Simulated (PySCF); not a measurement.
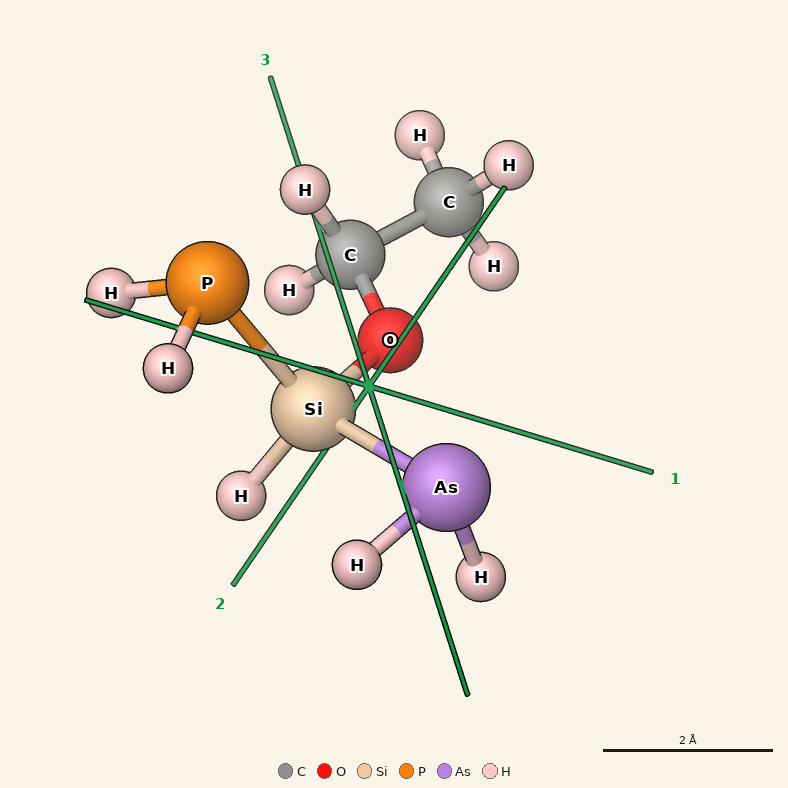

The three principal axes of inertia are drawn and numbered. Depth is shown by fading: the farther an atom, the more it takes the colour of the background. The computed structure is the end point of a PBE0-D3(BJ)/def2-SVP optimisation. No frequency run is at hand to confirm it as a minimum. Masses are those of the most abundant isotopes; constants are for the rigid equilibrium geometry.

**Which line is the a axis (least moment of inertia), which b and which c?**

a is line 3, b is line 1, c is line 2; the moments are 304, 629, 865 u Å².

**What kind of rotor is it, and what are its rotational constants in MHz?**

An asymmetric top (C1): A = 1662, B = 803, C = 584 MHz. Ray's parameter κ is −0.59, nearer the prolate limit.

The PBE0-D3(BJ)/def2-SVP geometry optimisation behind this (16 atoms in its input) took 2.5 min of wall time on one thread (processor not recorded).
